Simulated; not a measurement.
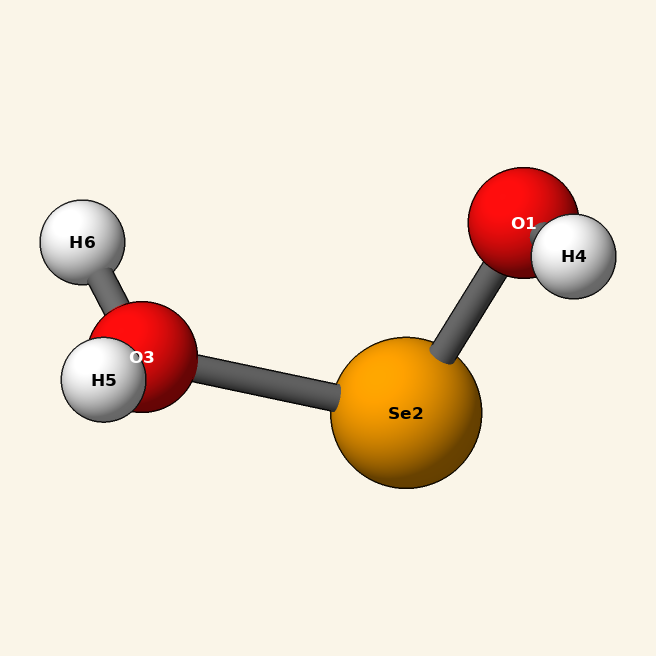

The questions are on Mulliken charges. Charge +1, singlet. The geometry was computed by an optimisation with PBE0-D4/def2-TZVP. No frequency run is at hand to confirm it as a minimum. Properties computed with RKS PBE0-D4/def2-TZVP.

List the Mulliken charges.

```csv
atom,value (e)
O1,−0.36
Se2,0.56
O3,−0.44
H4,0.38
H5,0.43
H6,0.43
```

Mulliken values depend strongly on the basis set and can even reverse the polarity of a bond.

Cost: the PBE0-D4/def2-TZVP relaxation behind this (6 atoms in its input) took 27 s of wall time on 2 threads of Arm Neoverse V2. The host was shared, and the program was a development build.
